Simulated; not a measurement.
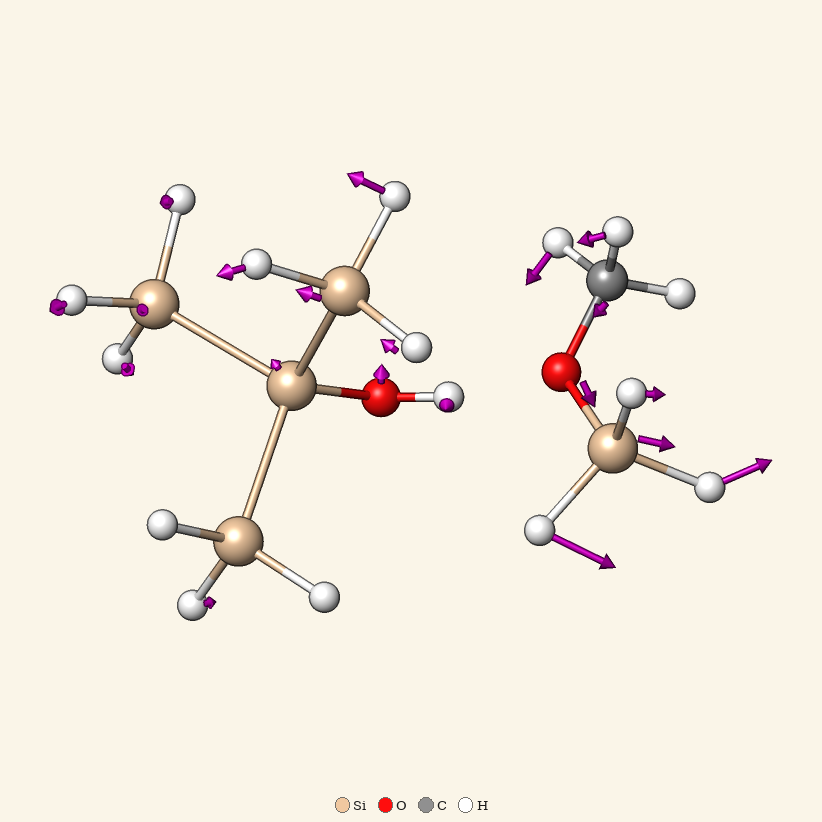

The arrows show one normal mode. Harmonic vibrations computed with RKS PBE0-D4/def2-TZVP at a stationary point of the same level.

Question: Estimate its harmonic wavenumber.

Answer: 43 cm⁻¹; it is mode 3 of 66 counted from the lowest.

Run time: the PBE0-D4/def2-TZVP vibrational analysis behind this took 3.6 min (wall time) on one NVIDIA H100 GPU, with 4 threads of AMD EPYC 7R13. Shared host and GPU; development build.
